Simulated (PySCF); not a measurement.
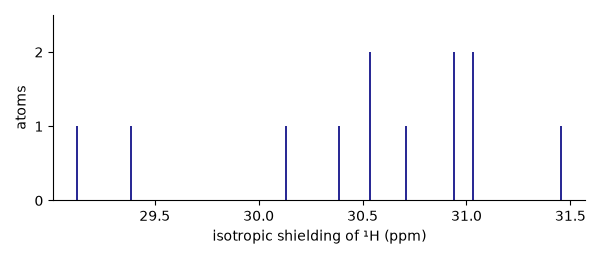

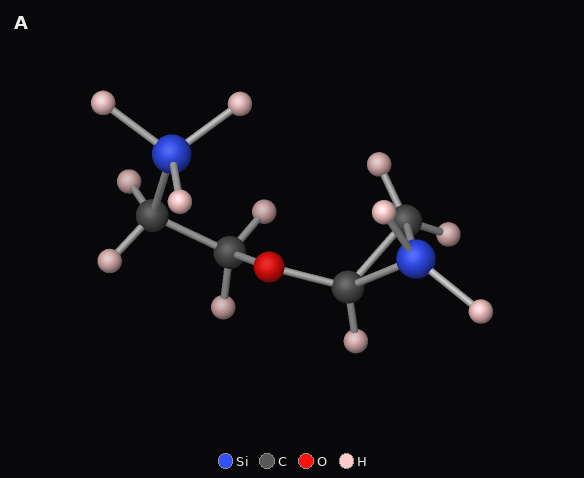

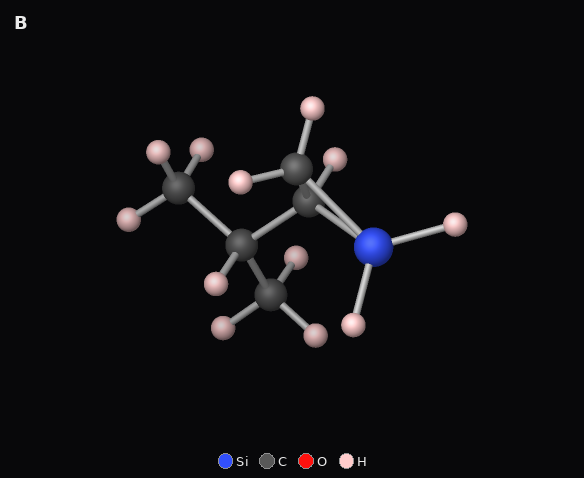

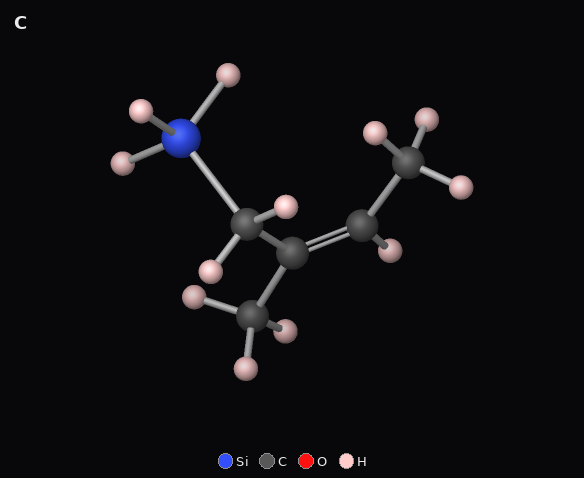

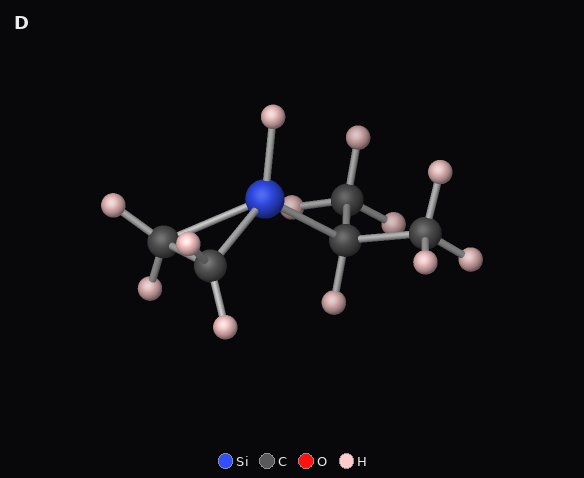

The sticks are computed shieldings of one of the molecules, for one fixed geometry (GFN2-xTB) with near-equal lines merged to their mean. Low shielding means a high chemical shift. Method: GIAO PBE0/pcSseg-1 NMR shielding, non-relativistic, gas phase (PySCF 2.14.0).

### Match the spectrum to a structure.

B, `CC(C)[C@H]1C[SiH2]1`. Its 12 H atoms give lines at 29.13, 29.39, 30.13, 30.38, 30.54 (2 atoms), 30.71, 30.94 (2 atoms), 31.03 (2 atoms), 31.46 ppm.

The geometry is semi-empirical. Around Si such bond lengths and angles can be off by a tenth of an ångström or more and by several degrees, and values that hang on the shape move with them.

Run times: 4 timed runs behind this (PBE0/pcSseg-1 NMR shielding; inputs of 18 to 19 atoms) needed 42 to 58 s of wall time each, on one thread of Arm Neoverse N1. The hosts were shared with other jobs, which can slow a run.
